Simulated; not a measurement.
# H3PtPb: what a guessed cell relaxes into

Aim: relax a trial structure of H3PtPb and see where it ends.

Program: an electronic-structure code. Level of theory: DFT PBE, scalar-relativistic, plane waves, PAW. These are calculated values, not measurements.

3 further runs of the same task are left out: 2 that didn't finish, 1 set aside as unsound or not needed. Runs told in other sessions of the task aren't counted.

### Step 1. The starting structure

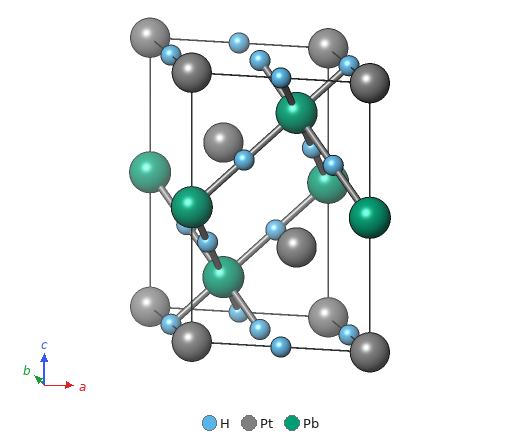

Start, viewed slightly off an axis; hydrogen blue, platinum grey, lead teal. Atoms on the faces are drawn again on the opposite ones. The cell drawn here is the conventional one.

Structure file:

```xyz
5
Lattice="2.6560 1.5335 2.6061 -2.6560 1.5335 2.6061 0.0000 -3.0669 2.6061" Properties=species:S:1:pos:R:3 pbc="T T T"
H     0.0000    1.5335    2.6061
H    -1.3280   -0.7667    2.6061
H     1.3280   -0.7667    2.6061
Pt    0.0000    0.0000    0.0000
Pb    0.0000    0.0000    3.9092
```

A structure generator made this guess: random cell by space group and Wyckoff sites (R-3m, No. 166). Lengths come from tabulated atomic sizes and are only a guess.

### Step 2. The guess as it stands, on a coarse mesh

Input file input.yaml:

```yaml
crystal:
  lattice:
    - [2.65603972, 1.53346524, 2.60612802]
    - [-2.65603972, 1.53346524, 2.60612802]
    - [0.0, -3.06693049, 2.60612802]
  atoms:
    - { symbol: H, position: [0.5, 0.5, 0.0] }
    - { symbol: H, position: [0.0, 0.5, 0.5] }
    - { symbol: H, position: [0.5, 0.0, 0.5] }
    - { symbol: Pt, position: [0.0, 0.0, 0.0] }
    - { symbol: Pb, position: [0.5, 0.5, 0.5] }
basis:
  ecutwfc: 420
kpoints:
  mp_grid: { grid: [6, 6, 6] }
hamiltonian:
  xc: pbe
scf:
  occupations: { method: gaussian, width: 0.1 }
  lower_state_search: "off"
output:
  forces: true
  stress: true
  eigenvalues: true
```

Command:

```console
dft run input.yaml --threads 1 --pin off --max-ram 2560MiB --backend cpu --events-out ev --progress --plain --runs-dir out
```

Standard output, shortened:

```text
[...]
SCF converged after 6 iterations
Free energy (F): -24471.716982 eV
[...]
E sigma→0 (E₀):  -24471.710939 eV
Entropy (-TS):   -0.012087 eV (-2.417 meV/atom)
Fermi energy:    9.891494 eV
[...]
--- Forces (eV/Å), atoms counted from 1 ---
  atom   1  H      0.00000000     0.00000000     0.00000000
  atom   2  H      0.00000000     0.00000000     0.00000000
  atom   3  H      0.00000000    -0.00000000     0.00000000
  atom   4  Pt     0.00000000    -0.00000000    -0.00000000
  atom   5  Pb     0.00000000     0.00000000    -0.00000000
[...]
--- Stress (GPa, compression-positive) ---
       -3.228067      -0.000000       0.000000
       -0.000000      -3.228067      -0.000000
        0.000000      -0.000000       9.137600
  P = ⅓ Tr σ = 0.8938 GPa (8.938 kbar)
--- Band table (eV; the first three rows and the last of 32) ---
  k-point 0: bands = ["-86.5160", "-40.9051", "-40.9051", "-40.6580", "-7.0192", "-7.0192", "-6.6683", "-6.6640", "-6.6640", "-1.5815", "7.1288", "7.1288", "8.7475", "8.7475", "9.0448", "10.3030", "10.4267", "10.4267", "10.8807", "10.8807", "11.5384", "16.3284", "18.9539"]
[...]
```

Run time: 6.8 s. Hardware: 1 thread of Intel Xeon at 2.50GHz (Skylake/Cascade Lake), shared host; peak memory 0.37 GiB.

Read-out: pressure 0.9 GPa, largest force 0.00 eV/Å, gap on this mesh none (metal). A guess like this is first relaxed loosely on the coarse mesh.

### Step 3. Rough relaxation on the coarse mesh

Edit input.yaml of step 2 so:

```diff
@@ -24 +24,6 @@
   eigenvalues: true
+relax:
+  adjacent_minimum: "off"
+  f_tol: 0.04
+  max_steps: 70
+  cell: { stress_tol: 0.4 }
```

Command:

```console
dft run input.yaml --threads 1 --pin off --max-ram 2560MiB --backend cpu --events-out ev --progress --plain --runs-dir out
```

Standard output:

```text
Warning: RAYON_NUM_THREADS=1 ignored (pool sized by the plan → 1); use --threads N
Engine: dft, x86_64-unknown-linux-gnu
Pseudopotentials: kind: paw
Pseudopotential: H, paw, valence charge 1, recommended cutoff 420 eV (normal), H.paw
Pseudopotential: Pt, paw, valence charge 18, recommended cutoff 420 eV (normal), Pt.paw
Pseudopotential: Pb, paw, valence charge 14, recommended cutoff 420 eV (normal), Pb.paw
Functional definition: PBE
  parameter kappa = 0.804
  parameter beta = 0.06672455060314922
  exchange = pbe_x(kappa = kappa, mu = beta*pi^2/3)
  correlation = pbe_c(beta = beta)
Crystal: 5 atoms, lattice volume = 63.688 Å³
Basis set: ecut = 420 eV, 1221 PW (Γ), exchange–correlation on 54×54×54 points (8 copies of the dense FFT grid, shifted against one another)
Bands: 23, of which v1, the nominal top of the filled ones, is band 18 counted from 1 (17 counted from 0)
Symmetry: 12 space group operations
Space group: R-3m (ITA 166), of the structure as read, at distance tolerance 4.0e-5 Å
k-points: 32 of 216
Non-local potential: H, projectors of the file, l = 0: 2, l = 1: 1
Non-local potential: Pt, projectors of the file, l = 0: 3, l = 1: 2, l = 2: 2, l = 3: 1
Non-local potential: Pb, projectors of the file, l = 0: 2, l = 1: 2, l = 2: 2, l = 3: 2
PAW form: soft (Blöchl's): semilocal exchange-correlation on the pseudo side does not see the compensation charge
PAW one-centre angular grid: H, 110 points (default); XC on 64 Gauss nodes
PAW one-centre angular grid: Pt, 590 points (default); XC on 64 Gauss nodes
PAW one-centre angular grid: Pb, 590 points (default); XC on 64 Gauss nodes
Initial density: superposition of atomic densities (neutral atoms: chi_scale 0, normalization atom), corrected by the library's trained network
Initial wavefunctions: pseudopotential atomic-orbital guess
Functional: x = pbe(κ = 0.804, μ = 0.2195149727645171), c = pbe(β = 0.06672455060314922)
SCF iter   1: F=—  HF=-24471.727729 eV  |F-HF|=—  |Δ(HF+E_count)|=         —  Δρ=1.11e-2  dr2=6.03e-2  ethr=1.77e-3  ⟨swp⟩=5.9  Hψ=3254  notcnv=0
preconditioner: auto → Kerker (q_TF=auto, 2.469 Å⁻¹)  [metal: Δε(μ)=0.061 eV  Ē_g=12.478 eV  σ=0.100 eV  W_gap=0.32  n_scr=20 (ndim 8)  ℏωp=24.2 eV  f_vac=0.000  D(μ)=1.87/eV (n_scr^D=12)]
SCF iter   2: F=—  HF=-24471.720748 eV  |F-HF|=—  |Δ(HF+E_count)|=   6.98e-3  Δρ=5.91e-3  dr2=1.90e-2  ethr=1.72e-4  ⟨swp⟩=1.5  Hψ=1016  notcnv=0
SCF iter   3: F=—  HF=-24471.717026 eV  |F-HF|=—  |Δ(HF+E_count)|=   3.72e-3  Δρ=5.91e-4  dr2=2.44e-4  ethr=5.43e-5  ⟨swp⟩=2.1  Hψ=839  notcnv=0
SCF iter   4: F=—  HF=-24471.717025 eV  |F-HF|=—  |Δ(HF+E_count)|=   9.02e-7  Δρ=1.51e-4  dr2=2.68e-5  ethr=6.97e-7  ⟨swp⟩=2.5  Hψ=1128  notcnv=0
SCF iter   5: F=—  HF=-24471.716983 eV  |F-HF|=—  |Δ(HF+E_count)|=   4.22e-5  Δρ=5.51e-5  dr2=2.30e-6  ethr=7.66e-8  ⟨swp⟩=2.0  Hψ=812  notcnv=0
SCF iter   6: F=-24471.716982 eV  HF=-24471.716982 eV  |F-HF|=7.49e-9  |Δ(HF+E_count)|=   6.70e-8  Δρ=9.05e-6  dr2=5.42e-8  ethr=2.86e-10  ⟨swp⟩=9.5  Hψ=4177  notcnv=0
SCF 1 converged in 6 iterations: F = -24471.716982 eV  dr2 = 5.42e-8
relax step   1: F+E_penalty+E_count = -24471.71698246 eV  Δ(F+E_penalty+E_count) = +0.000e0 eV  max|allowed force component| = 6.726e-29 eV/Å  Δτ_max = 0.0000 Å  P = +0.894 GPa  Ω = 63.688 Å³  (6 SCF iters, dr2 threshold 1.00e-7 eV, accepted)
[... from here on, the SCF cycles and remarks between the steps are left out ...]
relax step   2: F+E_penalty+E_count = -24471.95921702 eV  Δ(F+E_penalty+E_count) = -2.422e-1 eV  max|allowed force component| = 1.346e-29 eV/Å  Δτ_max = 0.0000 Å  P = -0.589 GPa  Ω = 64.283 Å³  energy of the carried Pulay correction = -3.582e-4 eV  (6 SCF iters, dr2 threshold 5.00e-7 eV, accepted)
relax step   3: F+E_penalty+E_count = -24472.28319949 eV  Δ(F+E_penalty+E_count) = -3.240e-1 eV  max|allowed force component| = 5.405e-29 eV/Å  Δτ_max = 0.0000 Å  P = -0.757 GPa  Ω = 63.203 Å³  energy of the carried Pulay correction = +4.612e-4 eV  (6 SCF iters, dr2 threshold 5.00e-7 eV, accepted)
relax step   4: F+E_penalty+E_count = -24472.64898122 eV  Δ(F+E_penalty+E_count) = -3.658e-1 eV  max|allowed force component| = 3.234e-28 eV/Å  Δτ_max = 0.0000 Å  P = -0.234 GPa  Ω = 61.483 Å³  energy of the carried Pulay correction = +1.759e-3 eV  (6 SCF iters, dr2 threshold 5.00e-7 eV, accepted)
relax step   5: F+E_penalty+E_count = -24473.00864723 eV  Δ(F+E_penalty+E_count) = -3.597e-1 eV  max|allowed force component| = 1.613e-28 eV/Å  Δτ_max = 0.0000 Å  P = +0.565 GPa  Ω = 59.635 Å³  energy of the carried Pulay correction = +3.186e-3 eV  (6 SCF iters, dr2 threshold 5.00e-7 eV, accepted)
relax step   6: F+E_penalty+E_count = -24473.31993959 eV  Δ(F+E_penalty+E_count) = -3.113e-1 eV  max|allowed force component| = 1.076e-28 eV/Å  Δτ_max = 0.0000 Å  P = +0.457 GPa  Ω = 58.360 Å³  energy of the carried Pulay correction = +4.213e-3 eV  (6 SCF iters, dr2 threshold 5.00e-7 eV, accepted)
relax step   7: F+E_penalty+E_count = -24473.60868102 eV  Δ(F+E_penalty+E_count) = -2.887e-1 eV  max|allowed force component| = 1.080e-28 eV/Å  Δτ_max = 0.0000 Å  P = +2.437 GPa  Ω = 56.105 Å³  energy of the carried Pulay correction = +6.035e-3 eV  (6 SCF iters, dr2 threshold 5.00e-7 eV, accepted)
relax step   8: F+E_penalty+E_count = -24473.81000403 eV  Δ(F+E_penalty+E_count) = -2.013e-1 eV  max|allowed force component| = 1.078e-30 eV/Å  Δτ_max = 0.0000 Å  P = -0.539 GPa  Ω = 56.107 Å³  energy of the carried Pulay correction = +6.096e-3 eV  (6 SCF iters, dr2 threshold 5.00e-7 eV, accepted)
relax step   9: F+E_penalty+E_count = -24473.96787043 eV  Δ(F+E_penalty+E_count) = -1.579e-1 eV  max|allowed force component| = 1.075e-28 eV/Å  Δτ_max = 0.0000 Å  P = +3.531 GPa  Ω = 51.753 Å³  energy of the carried Pulay correction = +9.751e-3 eV  (6 SCF iters, dr2 threshold 5.00e-7 eV, accepted)
relax step  10: F+E_penalty+E_count = -24473.97465872 eV  Δ(F+E_penalty+E_count) = -6.788e-3 eV  max|allowed force component| = 6.367e-30 eV/Å  Δτ_max = 0.0000 Å  P = -1.576 GPa  Ω = 53.112 Å³  energy of the carried Pulay correction = +8.621e-3 eV  (5 SCF iters, dr2 threshold 5.00e-7 eV, accepted)
relax step  11: F+E_penalty+E_count = -24473.97676446 eV  Δ(F+E_penalty+E_count) = -2.106e-3 eV  max|allowed force component| = 1.078e-28 eV/Å  Δτ_max = 0.0000 Å  P = +0.694 GPa  Ω = 52.837 Å³  energy of the carried Pulay correction = +8.835e-3 eV  (4 SCF iters, dr2 threshold 5.00e-7 eV, accepted)
relax step  12: F+E_penalty+E_count = -24473.97808768 eV  Δ(F+E_penalty+E_count) = -1.323e-3 eV  max|allowed force component| = 2.672e-29 eV/Å  Δτ_max = 0.0000 Å  P = -0.001 GPa  Ω = 52.853 Å³  energy of the carried Pulay correction = +8.828e-3 eV  (4 SCF iters, dr2 threshold 5.00e-7 eV, accepted)
relax step  13: F+E_penalty+E_count = -24474.58525367 eV  Δ(F+E_penalty+E_count) = -6.072e-1 eV  max|allowed force component| = 2.154e-28 eV/Å  Δτ_max = 0.0000 Å  P = +11.194 GPa  Ω = 52.853 Å³  stress off target by 3.19e1 GPa  SCF on the basis re-selected at this cell (its energy is not comparable with the rows above)  (8 SCF iters)
relax step  14: F+E_penalty+E_count = -24474.92571094 eV  Δ(F+E_penalty+E_count) = -3.405e-1 eV  max|allowed force component| = 2.598e-29 eV/Å  Δτ_max = 0.0000 Å  P = +9.129 GPa  Ω = 53.525 Å³  energy of the carried Pulay correction = -4.555e-4 eV  (5 SCF iters, dr2 threshold 5.00e-7 eV, accepted)
relax step  15: F+E_penalty+E_count = -24475.20363796 eV  Δ(F+E_penalty+E_count) = -2.779e-1 eV  max|allowed force component| = 1.788e-30 eV/Å  Δτ_max = 0.0000 Å  P = +6.350 GPa  Ω = 54.484 Å³  energy of the carried Pulay correction = -1.182e-3 eV  (5 SCF iters, dr2 threshold 5.00e-7 eV, accepted)
relax step  16: F+E_penalty+E_count = -24475.42108342 eV  Δ(F+E_penalty+E_count) = -2.174e-1 eV  max|allowed force component| = 2.705e-29 eV/Å  Δτ_max = 0.0000 Å  P = +4.951 GPa  Ω = 54.869 Å³  energy of the carried Pulay correction = -1.346e-3 eV  (6 SCF iters, dr2 threshold 5.00e-7 eV, accepted)
relax step  17: F+E_penalty+E_count = -24475.57645007 eV  Δ(F+E_penalty+E_count) = -1.554e-1 eV  max|allowed force component| = 1.010e-28 eV/Å  Δτ_max = 0.0000 Å  P = +3.285 GPa  Ω = 55.544 Å³  energy of the carried Pulay correction = -1.780e-3 eV  (5 SCF iters, dr2 threshold 5.00e-7 eV, accepted)
relax step  18: F+E_penalty+E_count = -24475.68820885 eV  Δ(F+E_penalty+E_count) = -1.118e-1 eV  max|allowed force component| = 1.079e-28 eV/Å  Δτ_max = 0.0000 Å  P = +1.568 GPa  Ω = 56.251 Å³  energy of the carried Pulay correction = -2.227e-3 eV  (6 SCF iters, dr2 threshold 5.00e-7 eV, accepted)
relax step  19: F+E_penalty+E_count = -24475.73710863 eV  Δ(F+E_penalty+E_count) = -4.890e-2 eV  max|allowed force component| = 2.630e-29 eV/Å  Δτ_max = 0.0000 Å  P = +4.819 GPa  Ω = 54.526 Å³  energy of the carried Pulay correction = -3.936e-4 eV  (6 SCF iters, dr2 threshold 5.00e-7 eV, accepted)
relax step  20: F+E_penalty+E_count = -24475.77043368 eV  Δ(F+E_penalty+E_count) = -3.333e-2 eV  max|allowed force component| = 1.237e-28 eV/Å  Δτ_max = 0.0000 Å  P = -1.283 GPa  Ω = 57.260 Å³  energy of the carried Pulay correction = -2.734e-3 eV  (6 SCF iters, dr2 threshold 5.00e-7 eV, accepted)
relax step  21: F+E_penalty+E_count = -24475.77371691 eV  Δ(F+E_penalty+E_count) = -3.283e-3 eV  max|allowed force component| = 5.379e-28 eV/Å  Δτ_max = 0.0000 Å  P = +0.042 GPa  Ω = 56.592 Å³  energy of the carried Pulay correction = -2.139e-3 eV  (5 SCF iters, dr2 threshold 5.00e-7 eV, accepted)
relax step  22: F+E_penalty+E_count = -24475.84705335 eV  Δ(F+E_penalty+E_count) = -7.334e-2 eV  max|allowed force component| = 3.230e-28 eV/Å  Δτ_max = 0.0000 Å  P = +1.786 GPa  Ω = 56.592 Å³  stress off target by 5.00e0 GPa  SCF on the basis re-selected at this cell (its energy is not comparable with the rows above)  (7 SCF iters)
relax step  23: F+E_penalty+E_count = -24475.87859677 eV  Δ(F+E_penalty+E_count) = -3.154e-2 eV  max|allowed force component| = 2.609e-29 eV/Å  Δτ_max = 0.0000 Å  P = +0.939 GPa  Ω = 57.310 Å³  energy of the carried Pulay correction = -4.735e-4 eV  (6 SCF iters, dr2 threshold 5.00e-7 eV, accepted)
relax step  24: F+E_penalty+E_count = -24475.88178803 eV  Δ(F+E_penalty+E_count) = -3.191e-3 eV  max|allowed force component| = 2.127e-28 eV/Å  Δτ_max = 0.0000 Å  P = -0.391 GPa  Ω = 58.324 Å³  energy of the carried Pulay correction = -1.292e-3 eV  (6 SCF iters, dr2 threshold 5.00e-7 eV, accepted)
relax step  25: F+E_penalty+E_count = -24475.88266527 eV  Δ(F+E_penalty+E_count) = -8.772e-4 eV  max|allowed force component| = 1.130e-28 eV/Å  Δτ_max = 0.0000 Å  P = -0.010 GPa  Ω = 58.035 Å³  energy of the carried Pulay correction = -1.048e-3 eV  (6 SCF iters, dr2 threshold 5.00e-7 eV, accepted)
relax step  26: F+E_penalty+E_count = -24475.88403219 eV  Δ(F+E_penalty+E_count) = -1.367e-3 eV  max|allowed force component| = 5.343e-28 eV/Å  Δτ_max = 0.0000 Å  P = -0.015 GPa  Ω = 58.035 Å³  stress off target by 2.48e-2 GPa  SCF on the basis re-selected at this cell (its energy is not comparable with the rows above)  (6 SCF iters)
basis re-selected at this cell: Δ(F+E_penalty+E_count) = -1.367e-3 eV, ΔP = -0.004 GPa vs the last step (what re-selecting the basis moved, of the pressure what is left beyond the Pulay correction that the steps carried, after the strain that the cell walked since its last selection, with what the two solves' SCF thresholds leave and, on support functions, any second-order correction that the steps lacked; it is no measure of the basis error at this ecutwfc). This SCF's stress stands 2.48e-2 GPa from its target on what of the cell is left free (relax.cell.stress_tol is 4.00e-1 GPa) and its largest allowed force component is 5.34e-28 eV/Å (relax.f_tol is 4.00e-2 eV/Å): within both
SCF converged after 6 iterations
Free energy (F): -24475.884032 eV
Harris-Foulkes:  -24475.884032 eV  (|F-HF|=1.46e-11)
Internal energy: -24475.879892 eV  (E = F + TS)
E sigma→0 (E₀):  -24475.881962 eV
Entropy (-TS):   -0.004140 eV (-0.828 meV/atom)
Fermi energy:    11.840162 eV
--- Per-component energies (eV) ---
  E_band       = -342.142902
  E_kinetic    = 964.979229
  E_local      = -3321.892234  (includes V_loc(G=0)·N_el)
  E_nonlocal   = 552.894155
  E_hartree    = 1278.286823
  E_xc         = -509.559514
  E_vxc        = -470.290353  (∫ρ·V_xc dr)
  E_paw        = -19860.369828  (= ΣΔE_a)
  E_vpaw       = -624.404506  (= ΣTr[D̂ρ^β])
  E_aug_tail   = -0.002856  (compensation charges beyond the density's cutoff)
  E_ewald      = -3580.215667
  E_smearing   = -0.004140  (= −TS)
  E_closure    = -0.000000  (closes the sum)
  Σ components = -24475.884032   (vs F -24475.884032, Δ=0.00e0)
--- Forces (eV/Å), atoms counted from 1 ---
  atom   1  H     -0.00000000    -0.00000000    -0.00000000
  atom   2  H      0.00000000     0.00000000     0.00000000
  atom   3  H      0.00000000     0.00000000    -0.00000000
  atom   4  Pt     0.00000000     0.00000000     0.00000000
  atom   5  Pb    -0.00000000    -0.00000000     0.00000000
  max |Σ_I F_I| component: 6.94e-28 eV/Å
--- Stress (GPa, compression-positive) ---
       -0.024826      -0.000000       0.000000
       -0.000000      -0.024826      -0.000000
        0.000000      -0.000000       0.005394
  P = ⅓ Tr σ = -0.0148 GPa (-0.148 kbar)
--- Band table (eV; the first three rows and the last of 32) ---
  k-point 0: bands = ["-86.6824", "-41.0213", "-41.0213", "-40.6650", "-5.0618", "-5.0093", "-5.0093", "-4.9439", "-4.9439", "0.0947", "4.5052", "6.3071", "6.3071", "9.2279", "9.2279", "10.0790", "10.9083", "16.3933", "16.3933", "18.1221", "18.1221", "18.7232", "20.5251"]
  k-point 1: bands = ["-86.6824", "-41.0246", "-41.0223", "-40.6648", "-5.0438", "-5.0082", "-4.9765", "-4.9587", "-4.9465", "0.5422", "4.7862", "6.0790", "6.7103", "8.6062", "9.1002", "10.2276", "11.5738", "13.9635", "15.4919", "16.3525", "16.8128", "19.0329", "19.9034"]
  k-point 2: bands = ["-86.6823", "-41.0313", "-41.0241", "-40.6644", "-5.0480", "-4.9895", "-4.9661", "-4.9518", "-4.9099", "1.7945", "4.8428", "6.3415", "7.8451", "8.0024", "8.8518", "9.0105", "11.0695", "13.0043", "13.4609", "14.5728", "16.0094", "18.5141", "18.7268"]
  k-point 31: bands = ["-86.6824", "-41.0213", "-41.0213", "-40.6651", "-5.0275", "-5.0066", "-5.0066", "-4.9315", "-4.9315", "1.2847", "2.2452", "6.1937", "6.1937", "8.6266", "9.1318", "9.1318", "16.8998", "16.8998", "17.8002", "17.9127", "19.2422", "19.2422", "19.5984"]
--- Relaxed structure (23 steps of the walk, 23 accepted, 3 SCFs on fresh bases) ---
  F+E_penalty+E_count = -24475.88403219 eV   max|allowed force component| = 5.343e-28 eV/Å   (the final SCF, on the basis selected at the relaxed cell)
  cell:  # Å, volume = 58.0350 Å³
    - [1.8811504211526104, 1.0860826990109897, 4.734263551010572]
    - [-1.8811504211526104, 1.0860826990109897, 4.734263551010572]
    - [-4.93903012088584e-32, -2.1721654071049232, 4.734263548926862]
  atoms:
    - { symbol: H, position: [0.49999999999999994, 0.49999999999999994, 5.551115123125783e-17] }
    - { symbol: H, position: [5.551115123125783e-17, 0.5, 0.5] }
    - { symbol: H, position: [0.5, 5.551115123125783e-17, 0.5] }
    - { symbol: Pt, position: [-2.2341340697215695e-34, -1.0966301530214564e-34, -5.563014969214336e-35] }
    - { symbol: Pb, position: [0.4999999999999999, 0.4999999999999999, 0.5] }
```

Run time: 3 min. Hardware: 1 thread of Intel Xeon at 2.50GHz (Skylake/Cascade Lake), shared host; peak memory 0.41 GiB.

Step by step:

| step | E - E(step 1) (eV/cell) | largest force component (eV/Å) | pressure (GPa) | volume (Å³) |
| --- | --- | --- | --- | --- |
| 1 | 0.0000 | 0.0000 | 0.89 | 63.69 |
| 2 | -0.2422 | 0.0000 | -0.59 | 64.28 |
| 3 | -0.5662 | 0.0000 | -0.76 | 63.20 |
| 4 | -0.9320 | 0.0000 | -0.23 | 61.48 |
| 5 | -1.2917 | 0.0000 | 0.57 | 59.63 |
| 6 | -1.6030 | 0.0000 | 0.46 | 58.36 |
| 7 | -1.8917 | 0.0000 | 2.44 | 56.10 |
| 8 | -2.0930 | 0.0000 | -0.54 | 56.11 |
| 9 | -2.2509 | 0.0000 | 3.53 | 51.75 |
| 10 | -2.2577 | 0.0000 | -1.58 | 53.11 |
| 11 | -2.2598 | 0.0000 | 0.69 | 52.84 |
| 12 | -2.2611 | 0.0000 | 0.00 | 52.85 |
| 13 | -2.8683 | 0.0000 | 11.19 | 52.85 |
| 14 | -3.2087 | 0.0000 | 9.13 | 53.52 |
| 15 | -3.4867 | 0.0000 | 6.35 | 54.48 |
| 16 | -3.7041 | 0.0000 | 4.95 | 54.87 |
| 17 | -3.8595 | 0.0000 | 3.29 | 55.54 |
| 18 | -3.9712 | 0.0000 | 1.57 | 56.25 |
| 19 | -4.0201 | 0.0000 | 4.82 | 54.53 |
| 20 | -4.0535 | 0.0000 | -1.28 | 57.26 |
| 21 | -4.0567 | 0.0000 | 0.04 | 56.59 |
| 22 | -4.1301 | 0.0000 | 1.79 | 56.59 |
| 23 | -4.1616 | 0.0000 | 0.94 | 57.31 |
| 24 | -4.1648 | 0.0000 | -0.39 | 58.32 |
| 25 | -4.1657 | 0.0000 | -0.01 | 58.04 |
| 26 | -4.1671 | 0.0000 | -0.01 | 58.04 |

Step 1 is the start. Steps 13, 22, 26 each repeat the geometry before them on a plane-wave basis chosen anew, so the energy can jump there without any move.

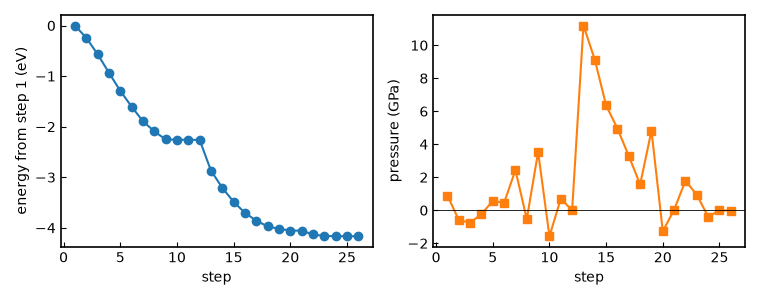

Energy and pressure along the relaxation.

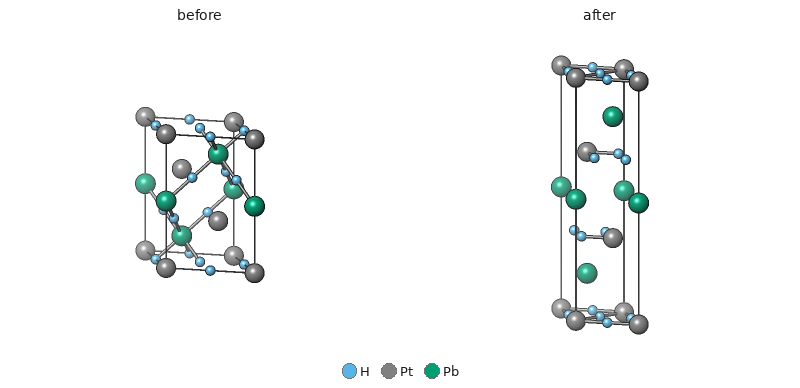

The structure before (left) and after (right) the relaxation, drawn at the same scale.

Lengths and angles in the start's conventional setting:

|  | before | after | change |
| --- | --- | --- | --- |
| a (Å) | 5.312 | 3.762 | -29.2 % |
| b (Å) | 5.312 | 3.762 | -29.2 % |
| c (Å) | 7.818 | 14.203 | +81.7 % |
| volume (Å³/atom) | 12.74 | 11.61 | -8.9 % |
| shortest distance (Å) | 2.012 | 1.881 | -6.5 % |
| space group (0.01 Å) | R-3m | R-3m | same |

The run keeps the 12 symmetry operations of the start, so it could not have lowered the symmetry.

(Continued in part 2 of 2.)
